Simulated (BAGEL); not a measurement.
# CH5AsB (SMILES CB[AsH]) at UHF/3-21G (density fitting with qzvpp-jkfit)

What is the vertical doublet–quartet gap of CH5AsB at UHF/3-21G (density fitting with qzvpp-jkfit)? 

The results are computed with BAGEL 1.2.2.

## 1. The system as given

CH5AsB has 8 atoms, charge 0, and is taken as a doublet. SMILES: `CB[AsH]`. Geometry: a GFN2-xTB relaxation, a rough one for these elements and not checked as a minimum. This is one conformer, not always the lowest.

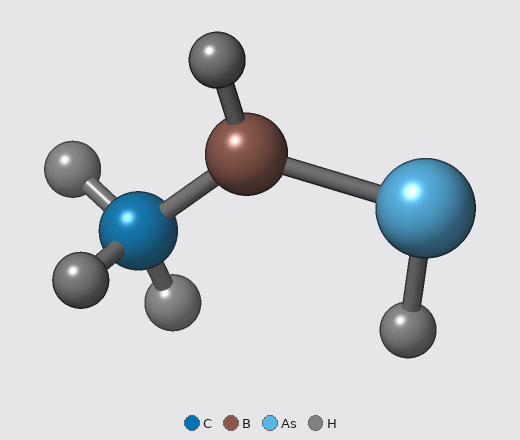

The structure, seen from a chosen angle (carbon blue, boron brown, arsenic blue, hydrogen grey).

## 2. The energy at UHF/3-21G (density fitting with qzvpp-jkfit)

The input, input.json:

```json
{ "bagel" : [

{
  "title" : "molecule",
  "basis" : "3-21g",
  "df_basis" : "qzvpp-jkfit",
  "angstrom" : true,
  "geometry" : [
    { "atom" : "C", "xyz" : [   -0.673280,    0.536400,   -0.333520 ] },
    { "atom" : "B", "xyz" : [    0.826730,    0.124260,   -0.074820 ] },
    { "atom" : "As", "xyz" : [    1.378050,   -1.515160,    0.868630 ] },
    { "atom" : "H", "xyz" : [   -1.391490,   -0.272580,   -0.197260 ] },
    { "atom" : "H", "xyz" : [   -0.826680,    0.959000,   -1.326330 ] },
    { "atom" : "H", "xyz" : [   -0.951490,    1.327110,    0.367440 ] },
    { "atom" : "H", "xyz" : [    1.665210,    0.862310,   -0.450230 ] },
    { "atom" : "H", "xyz" : [   -0.027070,   -2.021340,    1.146090 ] }
  ]
},
{ "title" : "uhf", "nopen" : 1 },
{ "title" : "print", "file" : "orbitals.molden", "orbitals" : true }

]}
```

Started as:

```sh
BAGEL_NUM_THREADS=1 BAGEL input.json > input.out
```

The log of the run:

```text
* using 1 threads per process

  ===============================================================
  ===============================================================

  *** Geometry ***

  { "atom" : "C", "xyz" : [     -1.272315,      1.013649,     -0.630261 ] },
  { "atom" : "B", "xyz" : [      1.562293,      0.234817,     -0.141389 ] },
  { "atom" : "As", "xyz" : [      2.604137,     -2.863237,      1.641473 ] },
  { "atom" : "H", "xyz" : [     -2.629535,     -0.515102,     -0.372767 ] },
  { "atom" : "H", "xyz" : [     -1.562199,      1.812247,     -2.506400 ] },
  { "atom" : "H", "xyz" : [     -1.798056,      2.507874,      0.694361 ] },
  { "atom" : "H", "xyz" : [      3.146791,      1.629530,     -0.850811 ] },
  { "atom" : "H", "xyz" : [     -0.051155,     -3.819779,      2.165796 ] },

  Number of auxiliary basis functions:      506

  Since a DF basis is specified, we compute 2- and 3-index integrals:
    o Being stored without compression. Storage requirement is 0.010 GB

  Number of basis functions:       50
  Number of electrons      :       49

    * METHOD: MOLECULE                             0.17

  *** Open-shell HF ***

  === Nuclear Repulsion ===
   140.1946458304

      * DIIS with orbital gradients will be used.

  === UHF iteration (3-21g) ===
      0      -2288.43284936          0.03099494           0.07
      1      -2288.49010648          0.01037122           0.07
      2      -2288.49749316          0.00452488           0.07
      3      -2288.49888987          0.00097416           0.07
      4      -2288.49926702          0.00031920           0.06
      5      -2288.49935038          0.00007130           0.06
      6      -2288.49935823          0.00002440           0.07
      7      -2288.49936022          0.00000762           0.06
      8      -2288.49936104          0.00000222           0.06
      9      -2288.49936133          0.00000155           0.06
     10      -2288.49936149          0.00000105           0.06
     11      -2288.49936153          0.00000050           0.06
     12      -2288.49936153          0.00000031           0.06
     13      -2288.49936153          0.00000021           0.07
     14      -2288.49936154          0.00000009           0.07
     15      -2288.49936154          0.00000003           0.07
     16      -2288.49936154          0.00000002           0.07
     17      -2288.49936154          0.00000001           0.07
     18      -2288.49936154          0.00000001           0.07
    * SCF iteration converged.

    * S^2 (UHF) is 0.7555

    * Permanent dipole moment:
           (    0.380639,    -0.294774,     0.132829) a.u.

    * METHOD: UHF                                  1.37

    * METHOD: PRINT                                0.00

  ===============================================================
```

It took 1.7 s on 1 thread of Arm Neoverse V2, shared host.

## 3. The quartet

The input, calc.json:

```json
{ "bagel": [

{
  "title": "molecule",
  "basis": "3-21g",
  "df_basis": "qzvpp-jkfit",
  "angstrom": "true",
  "geometry": [
    { "atom": "C", "xyz": [   -0.673280,    0.536400,   -0.333520 ] },
    { "atom": "B", "xyz": [    0.826730,    0.124260,   -0.074820 ] },
    { "atom": "As", "xyz": [    1.378050,   -1.515160,    0.868630 ] },
    { "atom": "H", "xyz": [   -1.391490,   -0.272580,   -0.197260 ] },
    { "atom": "H", "xyz": [   -0.826680,    0.959000,   -1.326330 ] },
    { "atom": "H", "xyz": [   -0.951490,    1.327110,    0.367440 ] },
    { "atom": "H", "xyz": [    1.665210,    0.862310,   -0.450230 ] },
    { "atom": "H", "xyz": [   -0.027070,   -2.021340,    1.146090 ] }
  ]
},
{ "title": "uhf", "nopen": 3 },
{ "title": "print", "file": "orbitals.molden", "orbitals": "true" }

]}
```

Started as:

```sh
BAGEL_NUM_THREADS=1 BAGEL calc.json > calc.out
```

The log of the run:

```text
* using 1 threads per process

  ===============================================================
  ===============================================================

  *** Geometry ***

  { "atom" : "C", "xyz" : [     -1.272315,      1.013649,     -0.630261 ] },
  { "atom" : "B", "xyz" : [      1.562293,      0.234817,     -0.141389 ] },
  { "atom" : "As", "xyz" : [      2.604137,     -2.863237,      1.641473 ] },
  { "atom" : "H", "xyz" : [     -2.629535,     -0.515102,     -0.372767 ] },
  { "atom" : "H", "xyz" : [     -1.562199,      1.812247,     -2.506400 ] },
  { "atom" : "H", "xyz" : [     -1.798056,      2.507874,      0.694361 ] },
  { "atom" : "H", "xyz" : [      3.146791,      1.629530,     -0.850811 ] },
  { "atom" : "H", "xyz" : [     -0.051155,     -3.819779,      2.165796 ] },

  Number of auxiliary basis functions:      506

  Since a DF basis is specified, we compute 2- and 3-index integrals:
    o Being stored without compression. Storage requirement is 0.010 GB

  Number of basis functions:       50
  Number of electrons      :       49

    * METHOD: MOLECULE                             0.17

  *** Open-shell HF ***

  === Nuclear Repulsion ===
   140.1946458304

      * DIIS with orbital gradients will be used.

  === UHF iteration (3-21g) ===
      0      -2288.25030349          0.03288499           0.07
      1      -2288.33300342          0.01204403           0.07
      2      -2288.34439091          0.00601374           0.07
      3      -2288.34688282          0.00148757           0.07
      4      -2288.34778462          0.00051611           0.07
      5      -2288.34797146          0.00021329           0.07
      6      -2288.34802352          0.00009578           0.07
      7      -2288.34803518          0.00005892           0.07
      8      -2288.34804144          0.00001970           0.07
      9      -2288.34804200          0.00000716           0.07
     10      -2288.34804210          0.00000352           0.07
     11      -2288.34804212          0.00000207           0.07
     12      -2288.34804213          0.00000097           0.07
     13      -2288.34804214          0.00000047           0.07
     14      -2288.34804214          0.00000020           0.07
     15      -2288.34804214          0.00000008           0.07
     16      -2288.34804214          0.00000004           0.07
     17      -2288.34804214          0.00000002           0.07
     18      -2288.34804214          0.00000001           0.07
     19      -2288.34804214          0.00000001           0.07
    * SCF iteration converged.

    * S^2 (UHF) is 3.7724

    * Permanent dipole moment:
           (   -0.280725,     1.419834,    -0.836355) a.u.

    * METHOD: UHF                                  1.48

    * METHOD: PRINT                                0.00

  ===============================================================
```

It took 1.8 s on 1 thread of Arm Neoverse V2, shared host.

## 4. Summary of results

Level: UHF/3-21G (density fitting with qzvpp-jkfit).

| quantity | value |
| --- | --- |
| doublet: total energy | -2288.49936 Eh |
| doublet: dipole moment | 1.27 D |
| doublet: ⟨S²⟩ | 0.755 |
| quartet: total energy | -2288.34804 Eh |
| quartet: dipole moment | 4.25 D |
| quartet: ⟨S²⟩ | 3.772 |
| vertical energy of the quartet above the doublet | 4.118 eV |

In words: At this shape the quartet lies 4.12 eV (95 kcal/mol) above the doublet.
